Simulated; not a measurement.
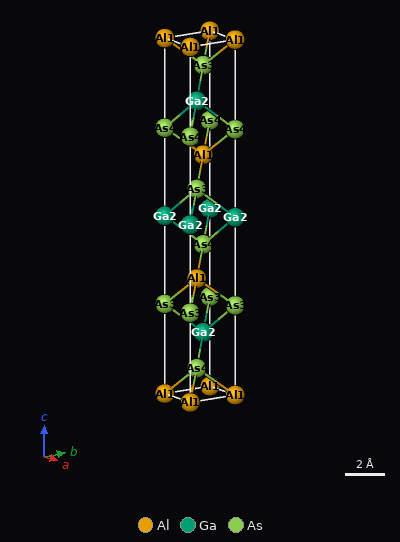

The structure (ball-and-stick view of the cell 3 times as large as that of the calculation, set on its symmetry axes, seen slightly off an axis; atoms are numbered from 1 in the order of the input). An atom can appear more than once, as a periodic image.

# Wannier-function calculation, with input and output: AlGaAs₂

AlGaAs₂ (R-3m, 4 atoms in the cell), computed with DFT, PBE, plane waves, PAW.

The structure was built on a prototype by a generator; it need not be a known phase. The run did not end well. The geometry comes from this level: r2SCAN. It belongs to a series of runs on one base structure; here: one more shell. Figures and captions count atoms from 1; the log counts them from 0 in places.

## Input file
```yaml
crystal:
  lattice:
    - [1.8584258963, 1.0729626915, 6.2356433369]
    - [-1.8584258963, 1.0729626915, 6.2356433369]
    - [0.0, -2.145925383, 6.2356433369]
  atoms:
    - { symbol: Al, position: [1.0, 0.0, 0.0] }
    - { symbol: Ga, position: [0.5, 0.5, 0.5] }
    - { symbol: As, position: [0.2522549748, 0.2522549748, 0.2522549748] }
    - { symbol: As, position: [0.7477450252, 0.7477450252, 0.7477450252] }
kpoints:
  mp_grid: { grid: [6, 6, 6] }
  band_path:
    path:
      - [[0.0, 0.0, 0.0], [0.5, 0.5, 0.5], [0.8135947740684, 0.1864052259316, 0.5]]
      - [[0.5, -0.1864052259316, 0.1864052259316], [0.5, -5.376202625058e-17, -1.842252978987e-17], [0.0, 0.0, 0.0], [0.3432026129658, -0.3432026129658, -7.575652994982e-18]]
      - [[0.6567973870342, 3.383393334167e-17, 0.3432026129658], [0.5, -3.684505957974e-17, 0.5], [0.0, 0.0, 0.0]]
    npoints: 10
hamiltonian:
  xc: pbe
scf:
  occupations: { method: fermi_dirac, width: 0.02 }
  n_extra_bands: 18
output:
  forces: false
  stress: false
  eigenvalues: true
  wannier:
    kmesh: [6, 6, 6]
    projections:
      - { species: Ga, l: s, shell: 4 }
      - { species: Al, l: s, shell: 3 }
      - { species: As, l: p, shell: 4 }
      - { species: As, l: d, shell: 3 }
    minimise: true
    write_hr: true
    conv_tol: 1.0e-08
    max_iter: 1000
    disentanglement: { window: [0.6, 22.6], frozen_window: [3.6, 11.4] }
```

Machine: 4 threads of Arm Neoverse V1, 24 GiB of memory available, shared host.

Run as:
```bash
dft run input.yaml --threads 4 --pin off --max-ram 3686MiB --backend cpu --events-out ev --progress --plain --runs-dir out
```

## Log
```
basis.fft_grid_basis auto: the FFT boxes are laid along the combinations [[1, 0, -1], [0, 1, -1], [0, 0, 1]] of the cell's own vectors, 3.717, 3.717 and 6.595 Å long. The dense box has 25×25×45 points. Along the cell's own vectors, as sized, it would have 45×45×45, 3.24 times as many. Of the 12 symmetry operations that the crystal satisfies within crystal.symmetry.tolerance (time reversal apart; of a slab, those that keep its plane) the dense box along the cell's own vectors carries 12, and the one as laid loses 8 of those. basis.fft_grid_basis: typed keeps the cell's own vectors: state it where this run's energies or levels are differenced outside the engine with another run's, or held beside a run that keeps those vectors.
scf.n_extra_bands = 18 over 23 filled bands (N_el = 46.0): the run solves 41 bands
Engine: dft, aarch64-unknown-linux-gnu
Pseudopotentials: kind: paw
Pseudopotential: Al, paw, valence charge 3, recommended cutoff 420 eV (normal), Al.paw
Pseudopotential: Ga, paw, valence charge 13, recommended cutoff 420 eV (normal), Ga.paw
Pseudopotential: As, paw, valence charge 15, recommended cutoff 420 eV (normal), As.paw
Functional definition: PBE
  parameter kappa = 0.804
  parameter beta = 0.06672455060314922
  exchange = pbe_x(kappa = kappa, mu = beta*pi^2/3)
  correlation = pbe_c(beta = beta)
Crystal: 4 atoms, lattice volume = 74.604 Å³
Basis set: ecut = 420 eV, 1461 PW (Γ), FFT grids on a1−a3, a2−a3, a3
Bands: 41, of which v1, the nominal top of the filled ones, is band 23 counted from 1 (22 counted from 0)
Symmetry: 12 space group operations
Space group: R-3m (ITA 166), of the structure as read, at distance tolerance 4.2e-5 Å
k-points: 32 of 216
Non-local potential: Al, projectors of the file, l = 0: 2, l = 1: 2, l = 2: 1
Non-local potential: Ga, projectors of the file, l = 0: 2, l = 1: 2, l = 2: 3, l = 3: 1
Non-local potential: As, projectors of the file, l = 0: 2, l = 1: 2, l = 2: 3, l = 3: 1
PAW form: soft (Blöchl's): semilocal exchange-correlation on the pseudo side does not see the compensation charge
PAW one-centre angular grid: Al, 110 points (default); XC on 64 Gauss nodes
PAW one-centre angular grid: Ga, 590 points (default); XC on 64 Gauss nodes
PAW one-centre angular grid: As, 590 points (default); XC on 64 Gauss nodes
Initial density: superposition of atomic densities (neutral atoms: chi_scale 0, normalization atom), corrected by the library's trained network
Initial wavefunctions: pseudopotential atomic-orbital guess
Functional: x = pbe(κ = 0.804, μ = 0.2195149727645171), c = pbe(β = 0.06672455060314922)
SCF iter   1: F=—  HF=-14033.238018 eV  |F-HF|=—  |Δ(HF+E_count)|=         —  Δρ=3.36e-3  dr2=1.16e-2  ethr=1.77e-3  ⟨swp⟩=5.9  Hψ=5825  notcnv=0  defer=135
preconditioner: auto → Kerker (q_TF=auto, 2.517 Å⁻¹)  [metal: Δε(μ)=0.030 eV  Ē_g=18.238 eV  σ=0.020 eV  W_gap=0.34  n_scr=22 (ndim 8)  ℏωp=21.9 eV  f_vac=0.000  D(μ)=1.81/eV (n_scr^D=16)]
SCF iter   2: F=—  HF=-14033.235359 eV  |F-HF|=—  |Δ(HF+E_count)|=   2.66e-3  Δρ=2.13e-3  dr2=4.66e-3  ethr=2.53e-5  ⟨swp⟩=2.0  Hψ=1754  notcnv=0  defer=373
SCF iter   3: F=—  HF=-14033.234691 eV  |F-HF|=—  |Δ(HF+E_count)|=   6.68e-4  Δρ=1.03e-3  dr2=5.56e-4  ethr=1.01e-5  ⟨swp⟩=2.0  Hψ=1540  notcnv=0  defer=373
SCF iter   4: F=—  HF=-14033.234055 eV  |F-HF|=—  |Δ(HF+E_count)|=   6.36e-4  Δρ=3.43e-4  dr2=6.93e-5  ethr=1.21e-6  ⟨swp⟩=2.0  Hψ=1476  notcnv=0  defer=373
SCF iter   5: F=—  HF=-14033.234056 eV  |F-HF|=—  |Δ(HF+E_count)|=   6.19e-7  Δρ=1.24e-4  dr2=1.61e-5  ethr=1.51e-7  ⟨swp⟩=2.0  Hψ=1286  notcnv=0  defer=373
SCF iter   6: F=—  HF=-14033.234052 eV  |F-HF|=—  |Δ(HF+E_count)|=   4.55e-6  Δρ=3.56e-5  dr2=1.39e-6  ethr=3.49e-8  ⟨swp⟩=2.1  Hψ=1334  notcnv=0  defer=373
SCF iter   7: F=—  HF=-14033.234052 eV  |F-HF|=—  |Δ(HF+E_count)|=   7.12e-8  Δρ=3.20e-5  dr2=5.94e-7  ethr=3.02e-9  ⟨swp⟩=2.0  Hψ=1657  notcnv=0  defer=373
SCF iter   8: F=-14033.234051 eV  HF=-14033.234051 eV  |F-HF|=4.36e-8  |Δ(HF+E_count)|=   3.48e-7  Δρ=7.33e-6  dr2=4.02e-8  ethr=2.17e-10  ⟨swp⟩=7.6  Hψ=6442  notcnv=0
SCF 1 converged in 8 iterations: F = -14033.234051 eV  dr2 = 4.02e-8
  greatest PAW one-centre occupation: 0.999 electrons in one spin orbital (limit 2), on the As atom at site 3 (counted from 0), in its partial waves of l = 2
```

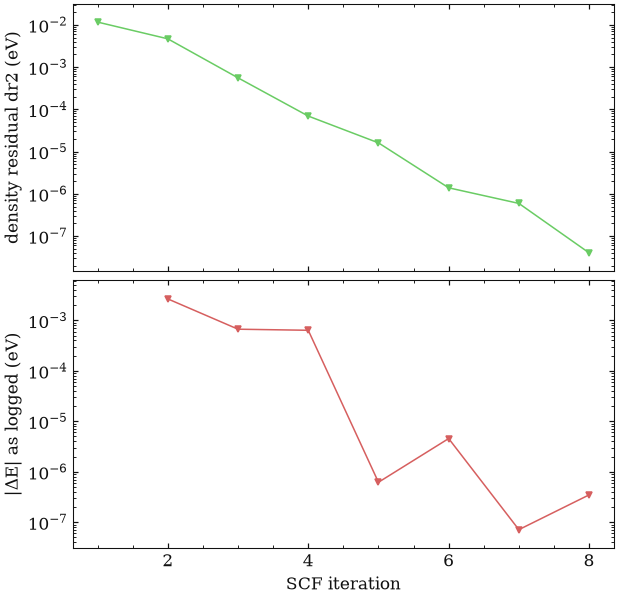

Convergence of the self-consistent field: density residual dr2 and size of the energy change against the SCF iteration. The residual falls at every step. The field converged; the run failed or was cut off later.

```
NSCF: frozen V_eff on 73 k-points
NSCF: frozen V_eff on 35 k-points
the Wannier pass solved 35 of the 216 points of its mesh, and has the states at the others by symmetry: states obtained by the crystal's operations at points that were solved too leave a residual of 4.92e-13 eV (read by the count's bands and the next), within 8.33e-6 eV
NSCF: frozen V_eff on 35 k-points
the Wannier pass solved 35 of the 216 points of its mesh, and has the states at the others by symmetry: states obtained by the crystal's operations at points that were solved too leave a residual of 4.85e-13 eV (read by the count's bands and the next), within 8.33e-6 eV
SCF converged after 8 iterations
Free energy (F): -14033.234051 eV
Harris-Foulkes:  -14033.234051 eV  (|F-HF|=4.36e-8)
Internal energy: -14033.231606 eV  (E = F + TS)
E sigma→0 (E₀):  -14033.232829 eV
Entropy (-TS):   -0.002445 eV (-0.611 meV/atom)
Fermi energy:    10.012548 eV
--- Per-component energies (eV) ---
  E_band       = -473.833955
  E_kinetic    = 345.523998
  E_local      = -5532.551172  (includes V_loc(G=0)·N_el)
  E_nonlocal   = -906.833972
  E_hartree    = 2908.073876
  E_xc         = -268.068987
  E_vxc        = -246.589855  (∫ρ·V_xc dr)
  E_paw        = -6125.697425  (= ΣΔE_a)
  E_vpaw       = 50.458339  (= ΣTr[D̂ρ^β])
  E_aug_tail   = -0.000111  (compensation charges beyond the density's cutoff)
  E_ewald      = -4453.677814
  E_smearing   = -0.002445  (= −TS)
  E_closure    = 0.000000  (closes the sum)
  Σ components = -14033.234051   (vs F -14033.234051, Δ=0.00e0)
--- Band table (eV; the first three rows and the last of 32) ---
  k-point 0: bands = ["-25.1672", "-25.1672", "-25.1667", "-25.1667", "-25.1481", "-25.1481", "-25.1454", "-25.1454", "-25.1369", "-25.1359", "-4.7871", "-4.7871", "-4.7630", "-4.7407", "-4.7407", "-3.2252", "-1.0042", "2.4259", "9.9298", "10.1295", "10.1295", "10.3035", "10.3035", "10.9720", "13.1261", "13.3395", "13.3395", "15.1699", "16.7072", "16.8048", "16.8048", "18.0163", "18.0163", "18.0798", "19.6875", "19.6875", "20.0400", "22.1644", "23.5567", "23.5567", "23.7107"]
  k-point 1: bands = ["-25.1673", "-25.1667", "-25.1664", "-25.1659", "-25.1482", "-25.1479", "-25.1459", "-25.1456", "-25.1364", "-25.1355", "-4.8108", "-4.7818", "-4.7568", "-4.7458", "-4.7370", "-2.8712", "-0.7670", "2.8509", "7.6980", "7.8504", "9.4386", "9.7263", "9.7545", "11.6627", "13.2405", "14.4769", "14.6448", "15.3621", "15.8428", "17.0159", "17.3744", "18.0014", "18.3677", "18.5836", "20.0353", "21.0791", "21.3168", "21.6309", "22.4361", "22.8237", "26.1472"]
  k-point 2: bands = ["-25.1674", "-25.1669", "-25.1647", "-25.1644", "-25.1483", "-25.1476", "-25.1471", "-25.1460", "-25.1352", "-25.1348", "-4.8593", "-4.7776", "-4.7606", "-4.7370", "-4.7230", "-1.8631", "-0.2820", "3.7483", "5.2962", "5.4571", "8.6494", "8.8204", "8.8821", "10.5185", "11.4237", "14.9788", "15.7621", "15.8289", "16.6898", "16.9230", "17.9374", "18.5903", "19.5481", "20.7482", "21.1366", "22.0489", "22.4454", "23.7875", "24.9967", "26.1795", "27.0577"]
  k-point 31: bands = ["-25.1671", "-25.1671", "-25.1668", "-25.1668", "-25.1471", "-25.1471", "-25.1464", "-25.1464", "-25.1364", "-25.1364", "-4.7870", "-4.7870", "-4.7612", "-4.7407", "-4.7407", "-2.4389", "-2.4155", "5.1905", "5.6811", "9.9859", "9.9859", "10.3220", "10.3220", "13.1245", "13.3035", "14.6239", "14.6239", "15.0600", "15.0600", "15.6642", "16.6499", "18.0596", "18.1194", "18.1194", "18.4582", "19.5576", "19.5576", "23.7971", "23.7971", "24.3189", "24.6742"]
Error: output.wannier: at mesh point 3 (counted from 0) output.wannier.disentanglement.window holds 16 states for 18 functions, beside 0 of inner shells that are left out. Raise the window's top, and output.wannier.disentanglement.top_band where it is typed. No Wannier file is written
```

## Outcome

| quantity | value |
| --- | --- |
| outcome | ended with an error |
| space group (tolerance 0.01 Å) | R-3m (166) |
| electrons treated | 46 |
| free energy | −14033.2341 eV |
| Fermi energy | 10.013 eV |
| wall time | 12 s (CPU time 46 s) |
| peak memory | 0.66 GiB |

## What went wrong

Settings chosen away from the usual ones: one more shell. The run ended with an error: “output.wannier: at mesh point 3 (counted from 0) output.wannier.disentanglement.window holds 16 states for 18 functions, beside 0 of inner shells that are left out. Raise the window's top, and output.wannier.disentanglement.top_band where it is typed. No Wannier file is written” The program warns: an analysis step after the SCF failed.
